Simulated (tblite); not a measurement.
**SiH4SO2: molecular dynamics**

The run: molecular dynamics of SiH4SO2, SMILES O[SiH](O)S. Method and program: GFN1-xTB, R-SCC (tblite 0.8.0).

The geometry comes from this level: GFN2-xTB.

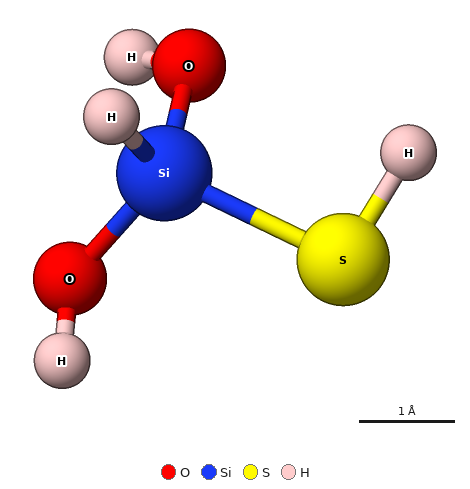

Figure 1. The input geometry (ball-and-stick view, seen at a tilt).

### Input file (run.py)
```python
"""GFN1-xTB molecular dynamics with ASE"""
import json
import numpy as np
from ase import Atoms
from ase.units import Bohr
from tblite.ase import TBLite
from ase.units import Hartree
from ase.units import Debye
from ase import units
from ase.md.velocitydistribution import MaxwellBoltzmannDistribution, Stationary, ZeroRotation
from ase.md.verlet import VelocityVerlet

system = Atoms(["O", "Si", "O", "S", "H", "H", "H", "H"], positions=Bohr * np.array([
    [-1.186446, 2.463806, -1.432261],
    [0.196002, 0.424981, 0.387904],
    [2.560314, -0.755853, -1.136576],
    [-2.378957, -2.591400, 1.251811],
    [-2.861537, 3.024544, -1.089503],
    [1.052766, 1.571156, 2.729010],
    [3.232603, 0.113213, -2.565417],
    [-0.614728, -4.250448, 1.855012],
]))
start = system.get_positions()

system.calc = TBLite(method="GFN1-xTB", charge=0, verbosity=0)
MaxwellBoltzmannDistribution(system, temperature_K=300, rng=np.random.default_rng(212))
Stationary(system)
ZeroRotation(system)
dyn = VelocityVerlet(system, timestep=0.1 * units.fs, trajectory="md.traj", logfile="-", loginterval=30)
dyn.run(600)
print(f"Energy: {system.get_potential_energy() / Hartree:.6f} Eh")
print(f"Dipole: {np.linalg.norm(system.get_dipole_moment()) / Debye:.4f} D")
for a, q in zip(system, system.get_charges()):
    print(f"{a.symbol}{a.index + 1} {q:+.4f}")
print("Final positions (angstrom):")
for a in system:
    print(f"{a.symbol:<2} {a.x:12.6f} {a.y:12.6f} {a.z:12.6f}")
json.dump(dict(energy=system.get_potential_energy(), forces=system.get_forces().tolist(), dipole=system.get_dipole_moment().tolist(), charges=system.get_charges().tolist(),
               symbols=system.get_chemical_symbols(), start=start.tolist(), final=system.positions.tolist()), open("results.json", "w"))
```

Run as:
```bash
python run.py
```

### The program's output
```
Time[ps]      Etot[eV]     Epot[eV]     Ekin[eV]    T[K]
0.0000        -470.5131    -470.9254       0.4124   398.8
0.0030        -470.5130    -470.7518       0.2388   231.0
0.0060        -470.5129    -470.6903       0.1774   171.6
0.0090        -470.5131    -470.8713       0.3582   346.4
0.0120        -470.5130    -470.9037       0.3907   377.9
0.0150        -470.5129    -470.9455       0.4326   418.3
0.0180        -470.5131    -471.1506       0.6375   616.5
0.0210        -470.5130    -471.0567       0.5437   525.8
0.0240        -470.5129    -470.9678       0.4548   439.8
0.0270        -470.5131    -471.0851       0.5720   553.1
0.0300        -470.5130    -471.0021       0.4891   473.0
0.0330        -470.5129    -470.9758       0.4629   447.7
0.0360        -470.5131    -471.1377       0.6246   604.0
0.0390        -470.5130    -471.0119       0.4988   482.4
0.0420        -470.5129    -470.7951       0.2821   272.8
0.0450        -470.5131    -470.8414       0.3283   317.5
0.0480        -470.5131    -470.7605       0.2474   239.3
0.0510        -470.5129    -470.6851       0.1722   166.5
0.0540        -470.5131    -470.8414       0.3283   317.5
0.0570        -470.5131    -470.8512       0.3382   327.0
0.0600        -470.5129    -470.7614       0.2485   240.3
Energy: -17.300163 Eh
Dipole: 2.6210 D
O1 -0.5174
Si2 +0.4840
O3 -0.5301
S4 -0.2170
H5 +0.3499
H6 -0.0539
H7 +0.3523
H8 +0.1321
Final positions (angstrom):
O     -0.833814     1.268390    -0.608675
Si     0.161180     0.158019     0.193950
O      1.503316    -0.269249    -0.700464
S     -1.295238    -1.337477     0.641536
H     -1.104163     1.731036    -1.486371
H      0.633394     0.916354     1.339189
H      1.964497    -1.053372    -0.617743
H     -0.597516    -2.077380     1.439264
```

### Trajectory as extended XYZ (Å, eV, eV/Å), 21 frames, from step=0 to step=600
```
8
Properties=species:S:1:pos:R:3:forces:R:3 step=0 time_fs=0.0 energy=-470.92545 temperature=398.8
O    -0.6278    1.3038   -0.7579   -0.5083   0.1435   0.3545
Si    0.1037    0.2249    0.2053   -0.5975  -1.1926   0.8028
O     1.3549   -0.4000   -0.6015    0.3564   0.3977  -0.3583
S    -1.2589   -1.3713    0.6624    0.3531   0.5158  -0.1215
H    -1.5143    1.6005   -0.5765   -0.0239   0.3587  -0.3748
H     0.5571    0.8314    1.4441    0.0525   0.0839  -0.2551
H     1.7106    0.0599   -1.3576    0.3838  -0.3136  -0.0659
H    -0.3253   -2.2492    0.9816   -0.0161   0.0066   0.0183
8
Properties=species:S:1:pos:R:3:forces:R:3 step=30 time_fs=3.0 energy=-470.75180 temperature=231.0
O    -0.6297    1.2836   -0.7486    1.3019  -0.1497  -0.6358
Si    0.0983    0.2357    0.2060    0.3488  -2.1004   1.0601
O     1.3708   -0.4088   -0.6125    0.4189   1.7065  -1.3652
S    -1.2622   -1.3690    0.6595    0.8676   0.0462   0.0762
H    -1.4457    1.6216   -0.5290   -2.2301   1.2805   0.0959
H     0.5122    0.8470    1.4699    0.1050  -0.0077  -0.4507
H     1.7163    0.1202   -1.3901   -0.3101  -1.2746   1.4127
H    -0.3223   -2.2622    1.0427   -0.5019   0.4992  -0.1932
8
Properties=species:S:1:pos:R:3:forces:R:3 step=60 time_fs=6.0 energy=-470.69035 temperature=171.6
O    -0.6281    1.2644   -0.7417   -3.5362   2.5859   0.0461
Si    0.0938    0.2401    0.2099    0.9801  -2.8803   0.9557
O     1.3881   -0.4098   -0.6288   -1.4113   0.1183   1.7926
S    -1.2633   -1.3663    0.6566    0.5571   0.3309  -0.0402
H    -1.5101    1.7225   -0.4896    2.3482  -0.9925  -1.0838
H     0.4771    0.8630    1.4601    0.2594   0.0487  -0.2289
H     1.7103    0.0930   -1.3338    0.9799   0.6024  -1.3694
H    -0.3564   -2.2383    1.0897   -0.1771   0.1866  -0.0720
8
Properties=species:S:1:pos:R:3:forces:R:3 step=90 time_fs=9.0 energy=-470.87128 temperature=346.4
O    -0.6424    1.2574   -0.7351   -1.0260   1.2177  -0.4905
Si    0.0922    0.2358    0.2165    1.0452  -2.8284   0.2039
O     1.3989   -0.4087   -0.6379   -1.0808   1.0153   0.7656
S    -1.2630   -1.3626    0.6536   -0.0818   0.9103  -0.3608
H    -1.4217    1.7625   -0.5303   -0.0467   0.2107  -0.4406
H     0.4642    0.8837    1.4317    0.3966   0.1600   0.1356
H     1.7718    0.0924   -1.3580    0.3281  -0.2276  -0.0847
H    -0.4029   -2.2013    1.1324    0.4654  -0.4580   0.2715
8
Properties=species:S:1:pos:R:3:forces:R:3 step=120 time_fs=12.0 energy=-470.90373 temperature=377.9
O    -0.6613    1.2557   -0.7310    1.0705  -0.6571  -0.4013
Si    0.0939    0.2230    0.2238    0.8741  -1.9379  -0.4117
O     1.4039   -0.4025   -0.6425   -0.1644   1.8580  -0.7187
S    -1.2627   -1.3568    0.6498    0.1590   0.4800  -0.1400
H    -1.3509    1.8387   -0.6078   -1.7164   1.5144  -0.0764
H     0.4842    0.9165    1.4118    0.3523   0.0517   0.1076
H     1.8615    0.0776   -1.3952   -0.7335  -1.1535   1.5402
H    -0.4174   -2.1957    1.1942    0.1584  -0.1556   0.1003
8
Properties=species:S:1:pos:R:3:forces:R:3 step=150 time_fs=15.0 energy=-470.94552 temperature=418.3
O    -0.6772    1.2534   -0.7291   -2.1785   2.4017   0.2512
Si    0.0982    0.2043    0.2300    0.7711  -0.6909  -0.6747
O     1.4067   -0.3874   -0.6490   -1.8801   0.1955   1.8869
S    -1.2619   -1.3497    0.6456    0.5868  -0.2851   0.3484
H    -1.3829    1.9977   -0.6938    2.0116  -2.1891  -0.2672
H     0.5333    0.9522    1.3990    0.1547  -0.2490  -0.2052
H     1.9089   -0.0173   -1.3320    0.9395   0.3919  -1.0213
H    -0.4199   -2.2017    1.2629   -0.4051   0.4250  -0.3181
8
Properties=species:S:1:pos:R:3:forces:R:3 step=180 time_fs=18.0 energy=-471.15056 temperature=616.5
O    -0.7024    1.2615   -0.7258    0.3294  -0.3632   0.6819
Si    0.1048    0.1835    0.2340    0.4219   0.6333  -1.1483
O     1.4009   -0.3700   -0.6476   -0.7317   0.4710   0.5958
S    -1.2597   -1.3433    0.6423    0.2867  -0.3300   0.3460
H    -1.2823    2.0089   -0.8001   -0.0064  -0.1504  -0.0828
H     0.5959    0.9677    1.3703   -0.0283  -0.3887  -0.2854
H     2.0154   -0.0997   -1.3221   -0.0094  -0.1582   0.1498
H    -0.4518   -2.1767    1.3078   -0.2622   0.2864  -0.2570
8
Properties=species:S:1:pos:R:3:forces:R:3 step=210 time_fs=21.0 energy=-471.05668 temperature=525.8
O    -0.7256    1.2666   -0.7183    1.7199  -2.5324   1.4387
Si    0.1127    0.1645    0.2345   -0.1523   1.5065  -1.5376
O     1.3912   -0.3505   -0.6425    1.3142   0.3936  -1.1156
S    -1.2569   -1.3376    0.6397   -0.5071   0.1500  -0.1349
H    -1.1869    2.0262   -0.9248   -1.0759   1.5192  -0.4466
H     0.6570    0.9520    1.3201   -0.0752  -0.2277   0.0240
H     2.1209   -0.1881   -1.3063   -1.5820  -0.4448   1.5036
H    -0.5023   -2.1312    1.3344    0.3585  -0.3645   0.2682
8
Properties=species:S:1:pos:R:3:forces:R:3 step=240 time_fs=24.0 energy=-470.96776 temperature=439.8
O    -0.7410    1.2612   -0.7045   -0.4328   1.4586  -0.0375
Si    0.1202    0.1500    0.2303   -0.6338   1.8843  -1.6471
O     1.3865   -0.3292   -0.6418   -0.9301  -0.2619   0.8110
S    -1.2553   -1.3316    0.6370   -0.6628  -0.0701  -0.0600
H    -1.1601    2.1235   -1.0660    1.1837  -2.6716   1.1401
H     0.7125    0.9177    1.2728   -0.0395   0.0568   0.4421
H     2.1242   -0.3099   -1.1901    1.1964  -0.0898  -0.8773
H    -0.5274   -2.1113    1.3796    0.3190  -0.3064   0.2287
8
Properties=species:S:1:pos:R:3:forces:R:3 step=270 time_fs=27.0 energy=-471.08506 temperature=553.1
O    -0.7572    1.2608   -0.6896    0.9502  -1.3296   1.1735
Si    0.1256    0.1414    0.2211   -1.0545   2.3284  -1.1692
O     1.3793   -0.3090   -0.6388    1.2347  -0.6155  -0.7405
S    -1.2553   -1.3260    0.6342   -0.2813  -0.7928   0.5671
H    -1.0562    2.0392   -1.1284   -0.1271   0.0502  -0.0185
H     0.7629    0.8863    1.2603   -0.1984   0.0962   0.4378
H     2.1911   -0.4453   -1.1157   -0.3043  -0.0452   0.1267
H    -0.5289   -2.1134    1.4400   -0.2192   0.3083  -0.3768
8
Properties=species:S:1:pos:R:3:forces:R:3 step=300 time_fs=30.0 energy=-471.00214 temperature=473.0
O    -0.7686    1.2528   -0.6676    1.1983  -2.4036   1.9495
Si    0.1280    0.1399    0.2085   -1.1333   2.4705  -0.2412
O     1.3782   -0.2924   -0.6390    3.2779  -1.3821  -1.7913
S    -1.2562   -1.3223    0.6328   -0.3035  -0.8535   0.6309
H    -0.9595    1.9669   -1.2069   -0.4600   1.3360  -0.9872
H     0.7953    0.8617    1.2828   -0.4685  -0.0627   0.0882
H     2.2407   -0.5786   -1.0413   -1.8709   0.5568   0.7862
H    -0.5452   -2.0936    1.4723   -0.2401   0.3385  -0.4352
8
Properties=species:S:1:pos:R:3:forces:R:3 step=330 time_fs=33.0 energy=-470.97585 temperature=447.7
O    -0.7739    1.2341   -0.6374    0.0979   1.6952  -1.6459
Si    0.1269    0.1458    0.1950   -0.6531   1.8094   0.4249
O     1.3920   -0.2822   -0.6477   -0.2902   0.0671  -0.2743
S    -1.2580   -1.3208    0.6330   -0.7399  -0.2463  -0.0175
H    -0.8983    1.9749   -1.3345    0.2934  -2.1913   2.1062
H     0.7891    0.8327    1.3141   -0.5199  -0.1004  -0.1291
H     2.1696   -0.6799   -0.9159    1.5394  -0.7940  -0.6537
H    -0.5779   -2.0495    1.4724    0.2724  -0.2397   0.1894
8
Properties=species:S:1:pos:R:3:forces:R:3 step=360 time_fs=36.0 energy=-471.13772 temperature=604.0
O    -0.7781    1.2220   -0.6138    0.2227  -0.1979   0.1361
Si    0.1239    0.1572    0.1828   -0.2084   0.6534   0.8328
O     1.4077   -0.2731   -0.6593    1.3464  -0.9313  -0.6724
S    -1.2618   -1.3201    0.6332   -0.7571  -0.0352  -0.2567
H    -0.8205    1.8369   -1.3194   -0.2145   0.4372  -0.3583
H     0.7401    0.7965    1.3366   -0.3014   0.0635  -0.0374
H     2.1746   -0.8255   -0.8242   -0.4960   0.4233  -0.0280
H    -0.5900   -2.0230    1.4857    0.4083  -0.4129   0.3838
8
Properties=species:S:1:pos:R:3:forces:R:3 step=390 time_fs=39.0 energy=-471.01190 temperature=482.4
O    -0.7815    1.2091   -0.5891   -0.3318   0.0357   0.2530
Si    0.1202    0.1705    0.1731    0.5452  -0.8173   1.1307
O     1.4293   -0.2685   -0.6739    1.6486  -1.6325  -0.3117
S    -1.2674   -1.3197    0.6329   -0.0969  -0.5603   0.3685
H    -0.7557    1.7329   -1.3430   -0.2583   1.1585  -1.3414
H     0.6660    0.7661    1.3570    0.0322   0.2606   0.1940
H     2.1574   -0.9415   -0.7439   -1.4054   1.4249   0.0049
H    -0.5725   -2.0260    1.5248   -0.1337   0.1304  -0.2981
8
Properties=species:S:1:pos:R:3:forces:R:3 step=420 time_fs=42.0 energy=-470.79506 temperature=272.8
O    -0.7865    1.1975   -0.5651   -0.7344   3.2595  -4.2926
Si    0.1184    0.1814    0.1670    1.4957  -1.9864   1.5194
O     1.4579   -0.2708   -0.6900   -1.8520   1.4654   0.3213
S    -1.2733   -1.3206    0.6335    0.2551  -0.6794   0.5368
H    -0.7170    1.7118   -1.4474   -0.4894  -1.1902   2.4697
H     0.5935    0.7565    1.3916    0.2163   0.2513   0.1043
H     2.0502   -0.9669   -0.6643    1.4381  -1.4075  -0.1350
H    -0.5636   -2.0212    1.5420   -0.3293   0.2872  -0.5238
8
Properties=species:S:1:pos:R:3:forces:R:3 step=450 time_fs=45.0 energy=-470.84144 temperature=317.5
O    -0.7954    1.2013   -0.5609   -0.7505   1.2269  -0.9621
Si    0.1208    0.1864    0.1655    1.5044  -2.0449   1.7157
O     1.4796   -0.2685   -0.7046   -0.5853  -0.4697   0.7648
S    -1.2787   -1.3233    0.6354    0.0440  -0.1350  -0.0693
H    -0.7175    1.6180   -1.3888   -0.3167   0.8167  -0.9331
H     0.5384    0.7675    1.4328    0.2375   0.0912  -0.2827
H     2.0191   -1.0625   -0.5956   -0.2119   0.6915  -0.2731
H    -0.5785   -1.9963    1.5202    0.0783  -0.1768   0.0399
8
Properties=species:S:1:pos:R:3:forces:R:3 step=480 time_fs=48.0 energy=-470.76048 temperature=239.3
O    -0.8081    1.2120   -0.5622   -0.2010   0.4707  -0.1374
Si    0.1278    0.1853    0.1691    0.9488  -1.4723   1.2862
O     1.4970   -0.2675   -0.7149   -0.3655  -1.3291   1.1939
S    -1.2840   -1.3263    0.6371   -0.1036   0.2989  -0.5289
H    -0.7452    1.5861   -1.4042   -0.2901   0.9449  -1.3224
H     0.5040    0.7868    1.4513    0.2709  -0.0073  -0.4617
H     1.9873   -1.1169   -0.5509   -0.6553   1.6154  -0.5002
H    -0.5870   -1.9861    1.5012    0.3957  -0.5212   0.4706
8
Properties=species:S:1:pos:R:3:forces:R:3 step=510 time_fs=51.0 energy=-470.68509 temperature=166.5
O    -0.8219    1.2257   -0.5656    0.4950   1.4560  -3.4622
Si    0.1377    0.1796    0.1766    0.2141  -0.7393   0.2772
O     1.5113   -0.2715   -0.7194   -2.4810   2.1106   0.7029
S    -1.2894   -1.3287    0.6377    0.4928  -0.0848   0.0459
H    -0.7965    1.6268   -1.5098   -0.3187  -0.8808   2.6684
H     0.4932    0.8066    1.4331    0.3491   0.0517  -0.2401
H     1.9193   -1.0696   -0.5417    1.3401  -1.8642   0.1349
H    -0.5683   -2.0138    1.5139   -0.0914  -0.0492  -0.1268
8
Properties=species:S:1:pos:R:3:forces:R:3 step=540 time_fs=54.0 energy=-470.84145 temperature=317.5
O    -0.8330    1.2458   -0.5845    1.1978  -0.9951   0.8282
Si    0.1482    0.1717    0.1849   -0.7148   0.0118  -0.7353
O     1.5143   -0.2680   -0.7193   -1.1157  -0.4734   1.2055
S    -1.2934   -1.3313    0.6383    0.9078  -0.3036   0.4234
H    -0.8745    1.6143   -1.4374   -0.2801   0.6421  -0.9161
H     0.5122    0.8316    1.3953    0.3835   0.1804   0.1169
H     1.9326   -1.1200   -0.5337    0.0343   0.6497  -0.4059
H    -0.5558   -2.0472    1.5178   -0.4127   0.2880  -0.5168
8
Properties=species:S:1:pos:R:3:forces:R:3 step=570 time_fs=57.0 energy=-470.85125 temperature=327.0
O    -0.8375    1.2610   -0.5998    1.6586  -1.5817   1.3935
Si    0.1566    0.1638    0.1911   -1.2631   0.6878  -1.1435
O     1.5106   -0.2656   -0.7130   -0.4186  -1.5300   1.2170
S    -1.2952   -1.3346    0.6399    0.6689   0.1367   0.0392
H    -0.9819    1.6519   -1.4294   -0.3008   0.6018  -0.9250
H     0.5629    0.8704    1.3645    0.2421   0.0999   0.0877
H     1.9600   -1.1374   -0.5548   -0.5043   1.6029  -0.5429
H    -0.5739   -2.0606    1.4832   -0.0829  -0.0174  -0.1260
8
Properties=species:S:1:pos:R:3:forces:R:3 step=600 time_fs=60.0 energy=-470.76141 temperature=240.3
O    -0.8338    1.2684   -0.6087    0.7394   0.0469  -1.8404
Si    0.1612    0.1580    0.1940   -1.3864   1.2695  -1.0673
O     1.5033   -0.2692   -0.7005   -2.1206   1.6865   0.6416
S    -1.2952   -1.3375    0.6415    0.2306   0.7498  -0.4945
H    -1.1042    1.7310   -1.4864    0.7852  -1.3424   2.6574
H     0.6334    0.9163    1.3392   -0.0409  -0.1651  -0.2071
H     1.9645   -1.0534   -0.6177    1.3805  -1.7393  -0.1109
H    -0.5975   -2.0774    1.4393    0.4121  -0.5058   0.4211
```

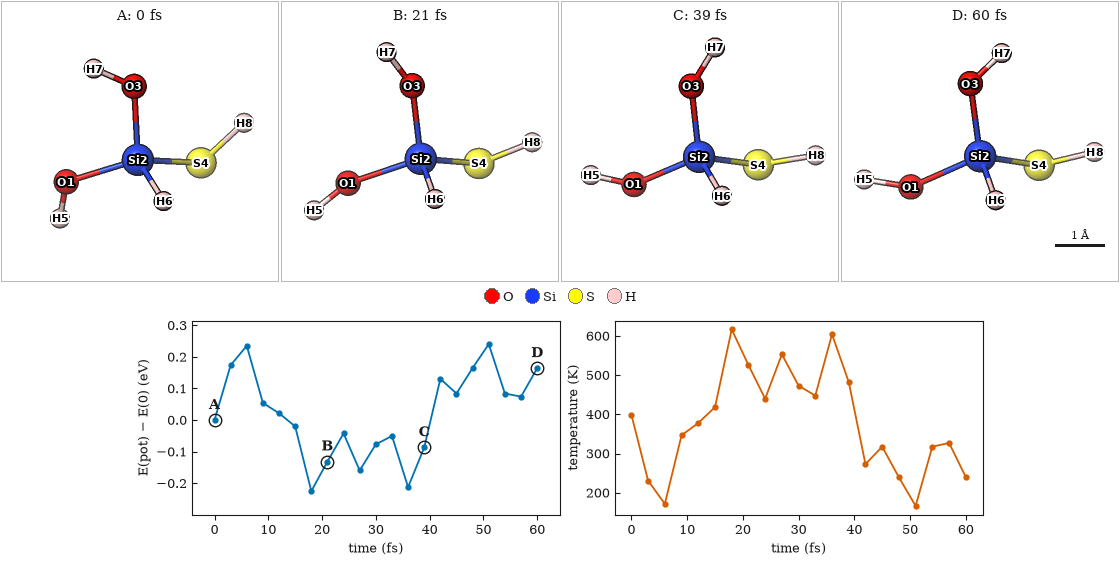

Figure 2. Frames of the molecular dynamics (ball-and-stick, seen at a tilt) above the curves, on which the letters mark them. The trajectory kept here has 21 frames over 60 fs. The temperature starts at 399 K, ranges from 166 to 616 K and averages 353 K over the second half. The potential energy ends 0.164 eV above its first value. After an unweighted best fit of the last frame on the first, the root-mean-square displacement is 0.47 Å, and H7 has moved furthest (0.75 Å).

### Summary

- outcome: finished
- mean temperature over the second half: 353 K
- trajectory: 21 frames kept, 60 fs
- potential energy (last step): −17.300163 hartree
- largest force (last step): 3.079 eV/Å
- dipole moment (last step): 2.62 D
- hardware: 1 thread of Intel Xeon @ 2.50GHz (Skylake/Cascade Lake), 189 GiB of memory available, shared host
- wall time: 6.6 s
- peak memory: 0.091 GiB

### Notes

Settings chosen away from the usual ones: time_step. So short a trajectory is not equilibrated.
